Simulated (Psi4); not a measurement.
# Geometry relaxation of BH3 (part 1 of 4)

The run: geometry relaxation of BH3, SMILES B. Method and program: M06-L/6-311+G**, RKS (Psi4 1.11).

The geometry comes from this level: PBE0-D4/def2-TZVP.

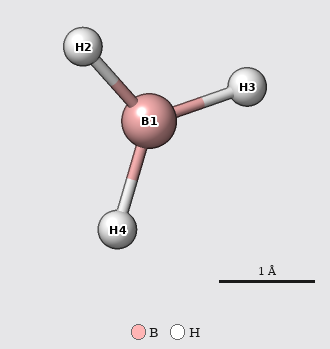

Figure 1. The starting structure (ball-and-stick view, seen at an oblique angle; atoms are numbered from 1 in the order of the input). Bond lengths as drawn: B–H 1.19 Å.

Input (job.py)
```python
import psi4

psi4.set_memory(1600000000)
psi4.set_num_threads(1)
psi4.core.set_output_file('bh3.out', False)

geom = psi4.geometry("""
0 1
B      0.013900    -0.015100    -0.005100
H      0.982200     0.381700     0.568800
H     -0.276200    -1.171800     0.043000
H     -0.664400     0.744900    -0.626900
units angstrom
symmetry c1
""")

psi4.set_options({
    'basis': '6-311+G**',
    'reference': 'rks',
    'puream': True,
    'scf_type': 'pk',
    'dft_radial_points': 99,
    'dft_spherical_points': 590,
    'g_convergence': 'gau_tight',
    'geom_maxiter': 50,
})

E = psi4.optimize("m06-l", molecule=geom)
print(f'm06-l energy: {E:.10f} Eh')
print(geom.to_string(dtype='xyz', units='Angstrom'))
for k, v in sorted(psi4.core.scalar_variables().items()):
    print(f'{k:45s} {v:18.10f}')
```

Launch command:
```bash
python job.py
```

Output
```
gradient() will perform analytic gradient computation.

   => Loading Basis Set <=

    Name: 6-311+G**
    Role: ORBITAL
    Keyword: BASIS

         ---------------------------------------------------------
                                   SCF
                              RKS Reference
                        1 Threads,   1525 MiB Core
         ---------------------------------------------------------

  ==> Geometry <==

    Molecular point group: c1
    Full point group: C1

    Geometry (in Angstrom), charge = 0, multiplicity = 1:

       Center              X                  Y                   Z               Mass
    ------------   -----------------  -----------------  -----------------  -----------------
         B            0.000007181934    -0.000007181934    -0.000014363868    11.009305360000
         H            0.968307181934     0.396792818066     0.573885636132     1.007825032230
         H           -0.290092818066    -1.156707181934     0.048085636132     1.007825032230
         H           -0.678292818066     0.759992818066    -0.621814363868     1.007825032230

  Running in c1 symmetry.

  Rotational constants: A =      7.82926  B =      7.82820  C =      3.91436 [cm^-1]
  Rotational constants: A = 234715.19328  B = 234683.61580  C = 117349.70254 [MHz]
  Nuclear repulsion =    7.418838234776623

  Charge       = 0
  Multiplicity = 1
  Electrons    = 8
  Nalpha       = 4
  Nbeta        = 4

  ==> Algorithm <==

  SCF Algorithm Type is PK.
  DIIS enabled.
  MOM disabled.
  Fractional occupation disabled.
  Guess Type is SAD.
  Energy threshold   = 1.00e-08
  Density threshold  = 1.00e-08
  Integral threshold = 1.00e-12

  ==> Primary Basis <==

  Basis Set: 6-311+G**
    Blend: 6-311+G**
    Number of shells: 22
    Number of basis functions: 40
    Number of Cartesian functions: 41
    Spherical Harmonics?: true
    Max angular momentum: 2

  ==> DFT Potential <==

   => LibXC <=

    Version 7.1.2

   => Composite Functional: M06-L <=

    M06-L Meta-GGA XC Functional

    Deriv               =              1
    GGA                 =           TRUE
    Meta                =           TRUE

    Exchange Hybrid     =          FALSE
    MP2 Hybrid          =          FALSE

   => Exchange Functionals <=

    1.0000   XC_MGGA_X_M06_L

   => Correlation Functionals <=

    1.0000   XC_MGGA_C_M06_L

   => LibXC Density Thresholds  <==

    XC_MGGA_C_M06_L:  1.00E-12
    XC_MGGA_X_M06_L:  1.00E-15

   => Molecular Quadrature <=

    Radial Scheme          =       TREUTLER
    Pruning Scheme         =           NONE
    Nuclear Scheme         =       TREUTLER

    Blocking Scheme        =         OCTREE
    BS radius alpha        =              1
    Pruning alpha          =              1
    Radial Points          =             99
    Spherical Points       =            590
    Total Points           =         227468
    Total Blocks           =           1680
    Max Points             =            256
    Max Functions          =             40
    Weights Tolerance      =       1.00E-15

  ==> Integral Setup <==

  Using in-core PK algorithm.
   Calculation information:
      Number of atoms:                   4
      Number of AO shells:              22
      Number of primitives:             37
      Number of atomic orbitals:        41
      Number of basis functions:        40

      Integral cutoff                 1.00e-12
      Number of threads:                 1

  Performing in-core PK
  Using 673220 doubles for integral storage.
  We computed 32131 shell quartets total.
  Whereas there are 32131 unique shell quartets.

  ==> DiskJK: Disk-Based J/K Matrices <==

    J tasked:                  Yes
    K tasked:                   No
    wK tasked:                  No
    Memory [MiB]:              485
    Schwarz Cutoff:          1E-12

  Cached 100.0% of DFT collocation blocks in 0.643 [GiB].

  Minimum eigenvalue in the overlap matrix is 1.3071857035E-02.
  Reciprocal condition number of the overlap matrix is 2.3920698547E-03.
    Using symmetric orthogonalization.

  ==> Pre-Iterations <==

  SCF Guess: Superposition of Atomic Densities via on-the-fly atomic UHF (no occupation information).

   -------------------------
    Irrep   Nso     Nmo
   -------------------------
     A         40      40
   -------------------------
    Total      40      40
   -------------------------

  ==> Iterations <==

                        Total Energy        Delta E     RMS |[F,P]|

   @RKS iter SAD:   -26.06565313194550   -2.60657e+01   0.00000e+00
   @RKS iter   1:   -26.54308056253942   -4.77427e-01   7.51085e-03 ADIIS/DIIS
   @RKS iter   2:   -26.56073937821145   -1.76588e-02   7.12004e-03 ADIIS/DIIS
   @RKS iter   3:   -26.61105095859683   -5.03116e-02   4.28242e-04 ADIIS/DIIS
   @RKS iter   4:   -26.61116137379547   -1.10415e-04   3.90703e-05 DIIS
   @RKS iter   5:   -26.61116289327197   -1.51948e-06   8.99757e-06 DIIS
   @RKS iter   6:   -26.61116295852767   -6.52557e-08   1.49621e-06 DIIS
   @RKS iter   7:   -26.61116296076358   -2.23591e-09   8.90160e-08 DIIS
   @RKS iter   8:   -26.61116296077026   -6.68265e-12   8.58081e-09 DIIS
  Energy and wave function converged.

  ==> Post-Iterations <==

   Electrons on quadrature grid:
      Ntotal   =    8.0000000040 ; deviation = 3.953e-09

    Orbital Energies [Eh]
    ---------------------

    Doubly Occupied:

       1A     -6.668831     2A     -0.479560     3A     -0.323735
       4A     -0.323727

    Virtual:

       5A     -0.083717     6A      0.025557     7A      0.047445
       8A      0.047487     9A      0.059140    10A      0.127681
      11A      0.127690    12A      0.137999    13A      0.335139
      14A      0.335154    15A      0.392062    16A      0.421378
      17A      0.490397    18A      0.490410    19A      0.540511
      20A      0.733747    21A      0.733761    22A      1.049593
      23A      1.073553    24A      1.073596    25A      1.334387
      26A      1.563696    27A      1.761292    28A      1.761337
      29A      1.797743    30A      1.797791    31A      1.885401
      32A      2.016761    33A      2.016828    34A      2.177132
      35A      2.551303    36A      2.551348    37A      2.738189
      38A      2.738204    39A      2.822249    40A     14.509188

    Final Occupation by Irrep:
              A
    DOCC [     4 ]
    NA   [     4 ]
    NB   [     4 ]

  @RKS Final Energy:   -26.61116296077026

   => Energetics <=

    Nuclear Repulsion Energy =              7.4188382347766231
    One-Electron Energy =                 -49.0554806735613980
    Two-Electron Energy =                  20.1732285351191329
    DFT Exchange-Correlation Energy =      -5.1477490571046198
    Empirical Dispersion Energy =           0.0000000000000000
    VV10 Nonlocal Energy =                  0.0000000000000000
    Total Energy =                        -26.6111629607702618

Computation Completed

Properties will be evaluated at   0.000000,   0.000000,   0.000000 [a0]

Properties computed using the SCF density matrix

 Multipole Moments:

 ------------------------------------------------------------------------------------
     Multipole            Electronic (a.u.)      Nuclear  (a.u.)        Total (a.u.)
 ------------------------------------------------------------------------------------

 L = 1.  Multiply by 2.5417464519 to convert [e a0] to [Debye]
 Dipole X            :          0.0001096           -0.0000804            0.0000292
 Dipole Y            :         -0.0000867            0.0000804           -0.0000063
 Dipole Z            :         -0.0002387            0.0001608           -0.0000780
 Magnitude           :                                                    0.0000835

 ------------------------------------------------------------------------------------

	total time  =          5 seconds =       0.08 minutes

         ------------------------------------------------------------
                                   SCF GRAD
         ------------------------------------------------------------

  ==> Geometry <==

    Molecular point group: c1
    Full point group: C1

    Geometry (in Angstrom), charge = 0, multiplicity = 1:

       Center              X                  Y                   Z               Mass
    ------------   -----------------  -----------------  -----------------  -----------------
         B            0.000007181934    -0.000007181934    -0.000014363868    11.009305360000
         H            0.968307181934     0.396792818066     0.573885636132     1.007825032230
         H           -0.290092818066    -1.156707181934     0.048085636132     1.007825032230
         H           -0.678292818066     0.759992818066    -0.621814363868     1.007825032230

  Nuclear repulsion =    7.418838234776623

  ==> Basis Set <==

  Basis Set: 6-311+G**
    Blend: 6-311+G**
    Number of shells: 22
    Number of basis functions: 40
    Number of Cartesian functions: 41
    Spherical Harmonics?: true
    Max angular momentum: 2

  ==> DirectJKGrad: Integral-Direct SCF Gradients <==

    Gradient:                    1
    J tasked:                  Yes
    K tasked:                   No
    wK tasked:                  No
    Integrals threads:           1
    Schwarz Cutoff:          1E-12

   => Molecular Quadrature <=

    Radial Scheme          =       TREUTLER
    Pruning Scheme         =           NONE
    Nuclear Scheme         =       TREUTLER

    Blocking Scheme        =         OCTREE
    BS radius alpha        =              1
    Pruning alpha          =              1
    Radial Points          =             99
    Spherical Points       =            590
    Total Points           =         227468
    Total Blocks           =           1680
    Max Points             =            256
    Max Functions          =             40
    Weights Tolerance      =       1.00E-15

  -Total Gradient:
     Atom            X                  Y                   Z
    ------   -----------------  -----------------  -----------------
       1       -0.000000300005     0.000006943839    -0.000023933641
       2        0.004199314542     0.001742557682     0.002491277396
       3       -0.001263406117    -0.005030825663     0.000215065184
       4       -0.002939013632     0.003291454630    -0.002686880945

	total time  =          1 seconds =       0.02 minutes

    			-----------------------------------------

    			 OPTKING 3.0: for geometry optimizations

    			        with contributions from

    			-----------------------------------------

	                            ===> Fragment 1 <==

	 Z (Atomic Numbers)          Masses                          Geom
	       5.000000            11.009305          0.00001357 -0.00001357 -0.00002714
	       1.000000             1.007825          1.82983538  0.74982975  1.08448668
	       1.000000             1.007825         -0.54819598 -2.18585978  0.09086868
	       1.000000             1.007825         -1.28178766  1.43617828 -1.17505885

	 - Coordinate -           - BOHR/RAD -       - ANG/DEG -
	 R(1,2)           =         2.255368           1.193489
	 R(1,3)           =         2.255376           1.193493
	 R(1,4)           =         2.255296           1.193451
	 B(2,1,3)         =         2.094449         120.003116
	 B(2,1,4)         =         2.094310         119.995137
	 B(3,1,4)         =         2.094426         120.001746
	 O(2,1,3,4)       =        -0.000197          -0.011309
	 O(3,1,2,4)       =         0.000197           0.011308
	 O(4,1,2,3)       =        -0.000197          -0.011309

	        --- Internal Coordinate Step in ANG or DEG, aJ/ANG or AJ/DEG ---
	-------------------------------------------------------------------------------
	           Coordinate      Previous         Force          Change          New
	           ----------      --------        ------          ------        ------
	               R(1,2)       1.19349       -0.04272       -0.01090       1.18259
	               R(1,3)       1.19349       -0.04279       -0.01092       1.18258
	               R(1,4)       1.19345       -0.04254       -0.01085       1.18260
	             B(2,1,3)     120.00312       -0.00000       -0.00351     119.99961
	             B(2,1,4)     119.99514        0.00000        0.00422     119.99936
	             B(3,1,4)     120.00175       -0.00000       -0.00102     120.00073
	           O(2,1,3,4)      -0.01131        0.00000        0.18613       0.17482
	           O(3,1,2,4)       0.01131       -0.00000       -0.18613      -0.17482
	           O(4,1,2,3)      -0.01131        0.00000        0.18613       0.17482
	-------------------------------------------------------------------------------

	                                 ==> Convergence Check <==

	Measures of convergence in internal coordinates in au.

	Criteria marked as inactive (o), active & met (*), and active & unmet ( ).

	----------------------------------------------------------------------------------------------~
	   Step    Total Energy     Delta E     Max Force     RMS Force      Max Disp      RMS Disp   ~
	----------------------------------------------------------------------------------------------~
	  Convergence Criteria              o    1.50e-05 *    1.00e-05 *    6.00e-05 *    4.00e-05 *~
	----------------------------------------------------------------------------------------------~
	     1     -26.61116296   -2.66e+01 o    5.19e-03      2.99e-03      2.06e-02      1.20e-02    ~
	----------------------------------------------------------------------------------------------

Next Geometry in Ang
	Fragment 1 (Ang)

	    B  -0.0005198688   0.0001668524   0.0007701701
	    H   0.9596578957   0.3930735156   0.5684040728
	    H  -0.2872439438  -1.1461773061   0.0473967697
	    H  -0.6719653554   0.7530082104  -0.6164284681

    Structure for next step:
    Molecular point group: c1
    Full point group: C1

    Geometry (in Angstrom), charge = 0, multiplicity = 1:

    B           -0.000144227804     0.000042814183     0.000211014977
    H            0.960033536662     0.392949477444     0.567844917704
    H           -0.286868302788    -1.146301344333     0.046837614583
    H           -0.671589714430     0.752884172204    -0.616987623197

gradient() will perform analytic gradient computation.

  ==> Geometry <==

    Molecular point group: c1
    Full point group: C1

    Geometry (in Angstrom), charge = 0, multiplicity = 1:

       Center              X                  Y                   Z               Mass
    ------------   -----------------  -----------------  -----------------  -----------------
         B           -0.000144227804     0.000042814183     0.000211014977    11.009305360000
         H            0.960033536662     0.392949477444     0.567844917704     1.007825032230
         H           -0.286868302788    -1.146301344333     0.046837614583     1.007825032230
         H           -0.671589714430     0.752884172204    -0.616987623197     1.007825032230

  Running in c1 symmetry.

  Rotational constants: A =      7.97363  B =      7.97345  C =      3.98678 [cm^-1]
  Rotational constants: A = 239043.54478  B = 239038.07053  C = 119520.59781 [MHz]
  Nuclear repulsion =    7.487142219215892

  Charge       = 0
  Multiplicity = 1
  Electrons    = 8
  Nalpha       = 4
  Nbeta        = 4

  ==> Algorithm <==

  SCF Algorithm Type is PK.
  DIIS enabled.
  MOM disabled.
  Fractional occupation disabled.
  Guess Type is READ.
  Energy threshold   = 1.00e-08
  Density threshold  = 1.00e-08
  Integral threshold = 1.00e-12

   => Molecular Quadrature <=

    Radial Scheme          =       TREUTLER
    Pruning Scheme         =           NONE
    Nuclear Scheme         =       TREUTLER

    Blocking Scheme        =         OCTREE
    BS radius alpha        =              1
    Pruning alpha          =              1
    Radial Points          =             99
    Spherical Points       =            590
    Total Points           =         227297
    Total Blocks           =           1689
    Max Points             =            256
    Max Functions          =             40
    Weights Tolerance      =       1.00E-15

   => Loading Basis Set <=

    Name: 6-311+G**
    Role: ORBITAL
    Keyword: BASIS

  Reading orbitals from file scr/bh3.default.619407.180.npy, no projection.

  ==> DiskJK: Disk-Based J/K Matrices <==

    J tasked:                  Yes
    K tasked:                   No
    wK tasked:                  No
    Memory [MiB]:              486
    Schwarz Cutoff:          1E-12

  Cached 100.0% of DFT collocation blocks in 0.643 [GiB].

  Minimum eigenvalue in the overlap matrix is 1.2550012019E-02.
  Reciprocal condition number of the overlap matrix is 2.2840448963E-03.
    Using symmetric orthogonalization.

  ==> Pre-Iterations <==

  SCF Guess: Orbitals guess was supplied from a previous computation.

   -------------------------------------------------------
    Irrep   Nso     Nmo     Nalpha   Nbeta   Ndocc  Nsocc
   -------------------------------------------------------
     A         40      40       4       4       4       0
   -------------------------------------------------------
    Total      40      40       4       4       4       0
   -------------------------------------------------------

  ==> Iterations <==

                        Total Energy        Delta E     RMS |[F,P]|
```

Run time: the Psi4 run behind this (4 atoms in its input) took 28 s of wall time on one thread of Intel Xeon Platinum 8488C (Sapphire Rapids). The host was shared with other jobs.
